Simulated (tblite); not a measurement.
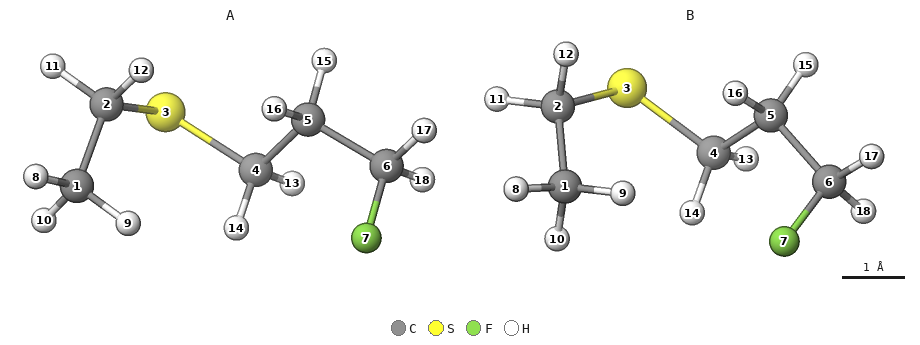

Two geometries of C5H11FS (charge +1, multiplicity 2), drawn at one scale. One is the start of a relaxation, the other its converged end. The picture is a ball-and-stick view, seen at a tilt.

Level of theory: tblite 0.8.0, GFN2-xTB geometry optimisation, gas phase. 

Q: Which geometry has the lower energy?

A: Structure B is the relaxed one. Over 128 geometry steps the energy falls by 11.4 kJ/mol. H10 moves most after the best rigid fit: 0.95 Å. Largest moves by element: H 0.95 Å, F 0.70 Å, C 0.49 Å, S 0.41 Å. Near-neighbour distances that change, for instance: S3–C4 1.842 → 1.793 Å, C1–H8 1.100 → 1.088 Å, C2–H12 1.102 → 1.097 Å, C1–H10 1.084 → 1.089 Å. Bond angles that change, for instance: S3–C2–H12 110.3° → 105.4°, C1–C2–S3 114.0° → 118.2°, C2–S3–C4 101.2° → 105.0°. Among other motions, groups turn about C2–S3 by about 40°, C4–C5 by about 20°.

Run time: the GFN2-xTB geometry optimisation behind this (18 atoms in its input) took 1.2 s (wall time) on one thread of Arm Neoverse N1, with a peak memory of 0.18 GiB. The host was shared with other jobs, which can slow a run.
